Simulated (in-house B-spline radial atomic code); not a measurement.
**Np⁴⁶⁺: excited configurations**

How much energy does it take to promote electrons of Np⁴⁶⁺ to other shells? Each configuration is solved by itself and compared with the reference.

The numbers are computed with in-house B-spline radial atomic code version 1 (non-relativistic Hartree-Fock, average of configuration, point nucleus, basis-set limit), except any that are marked as measured or tabulated.

**1. The atom as given**

- element: neptunium (Z = 93)
- charge: +46
- electrons: 47
- configuration: [Kr] 4d10 4f1
- Hamiltonian: non-relativistic
- nucleus: point

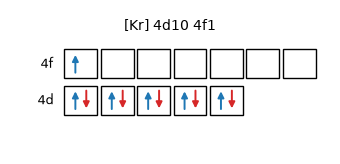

The shells outside the core, filled by Hund's rule for the drawing.

The boxes draw the filling by Hund's rule, which heavy ions in jj coupling don't follow; these runs average over all states of the configuration.

Settings of the run:

```ini
Z = 93
electrons = 47.0
configuration = [Kr] 4d10 4f1
hamiltonian = nr
method = hf
spin_polarised = False
```

From the earlier run of the reference: total energy -24972.406572 hartree. Levels, eight at most:

```csv
orbital,occupation,energy (eV),<r> (bohr)
2p,6,-19627.1,0.05738
3s,2,-6690.01,0.1673
3p,6,-6398.89,0.1586
3d,10,-5866.32,0.1374
4s,2,-3007.38,0.3345
4p,6,-2869.53,0.3309
4d,10,-2617.93,0.3198
4f,1,-2324.22,0.2907
```

**2. Run with [Kr] 4d9 6d1 6g1**

Settings of the run:

```ini
Z = 93
electrons = 47.0
configuration = [Kr] 4d9 6d1 6g1
hamiltonian = nr
method = hf
spin_polarised = False
```

Main fields of the result record, rounded:

```text
{
  "status": "converged",
  "scf [iteration, energy, orbital gradient]": [
    [1, -24697.0971514, 11.7],
    [2, -24853.8570891, 1.68],
    [3, -24857.7599522, 0.698],
    [4, -24858.439954, 0.289],
    [5, -24858.5787598, 0.0498],
    [6, -24858.5827841, 0.000517],
    [7, -24858.5827846, 1.26e-05],
    [8, -24858.5827846, 3.22e-07]
  ],
  "energy [hartree]": {"total": -24858.5827846, "kinetic": 24858.5827165, "nuclear": -55003.9046356, "coulomb": 5632.6617532, "exact_exchange": -345.922618699},
  "orbitals [hartree, bohr; first row names the columns]": [
    ["name", "occ", "eps", "<r>"],
    ["1s", 2.0, -3881.3578, 0.016258],
    ["2s", 2.0, -747.67811, 0.067982],
    ["2p", 6.0, -725.45418, 0.057378],
    ["3s", 2.0, -249.60234, 0.16704],
    ["3p", 6.0, -238.94023, 0.15837],
    ["3d", 10.0, -219.45509, 0.13728],
    ["4s", 2.0, -113.07483, 0.33206],
    ["4p", 6.0, -107.99811, 0.32827],
    ["4d", 9.0, -98.906746, 0.31646],
    ["6d", 1.0, -37.068622, 0.89678],
    ["6g", 1.0, -32.282096, 0.87322]
  ],
  "sum_r [bohr^k]": {"-1": 591.4398, "1": 10.42169, "2": 4.262879},
  "energy_minus_base [hartree]": 113.823788
}
```

Wall time 0.17 s (1 thread, shared host).

energy_minus_base is the energy less that of the reference run.

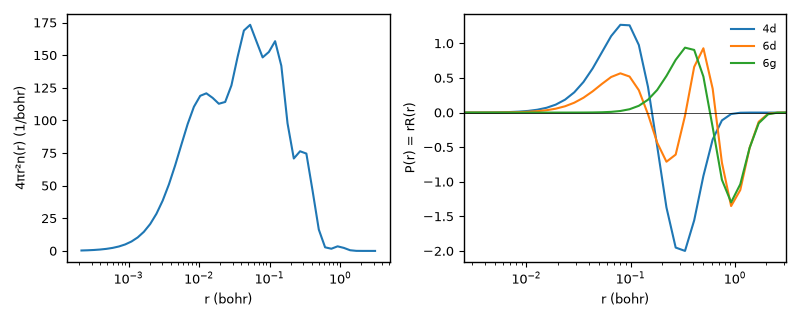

Radial density (left) and the radial functions of 4d, 6d, 6g (right).

Clear maxima of the radial density (full grid of the record): 0.013, 0.053, 0.12, 0.27, 0.92 bohr.

**3. All configurations in order**

| net move | configuration | energy above the reference (eV) | largest <r> (bohr) |
| --- | --- | --- | --- |
| 4d, 4f → 6d, 6g | [Kr] 4d9 6d1 6g1 | 3097.30 | 0.897 |

**Reading.** The promotion costs 3097.30 eV. Koopmans' estimate of the ionisation threshold is 2324.22 eV; 1 configuration exceeds it by over 2 % and could autoionise. Two partly filled shells share a symmetry and can mix in the average, which may lower the energy, for: 4d, 4f → 6d, 6g. These are averages over configurations, without correlation, not spectroscopic levels.
